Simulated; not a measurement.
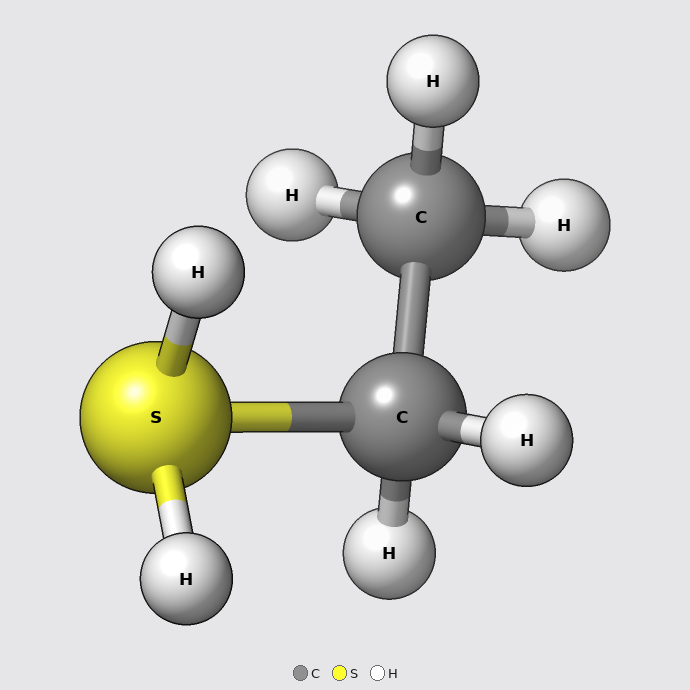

The species has charge +1 and is a spin singlet. The geometry was computed by an optimisation with PBE0-D4/def2-TZVP. No frequency run is at hand to confirm it as a minimum.

> Give the formula.

C₂H₇S⁺, 10 atoms: 2 carbon, 7 hydrogen and 1 sulfur.

> How many sets of symmetry-equivalent atoms are there?

10: 1 C, 1 C, 1 S, 1 H, 1 H, 1 H, 1 H, 1 H, 1 H, 1 H.

> Count the bonded pairs by element.

5 C–H, 2 S–H, 1 C–C, 1 C–S. Sticks follow a distance rule.

Time and hardware: the PBE0-D4/def2-TZVP run behind this (10 atoms in its input) needed 38 s of wall time on 2 threads of Intel Xeon Platinum 8259CL. The host was shared, so the time is rough. The program was a development build.
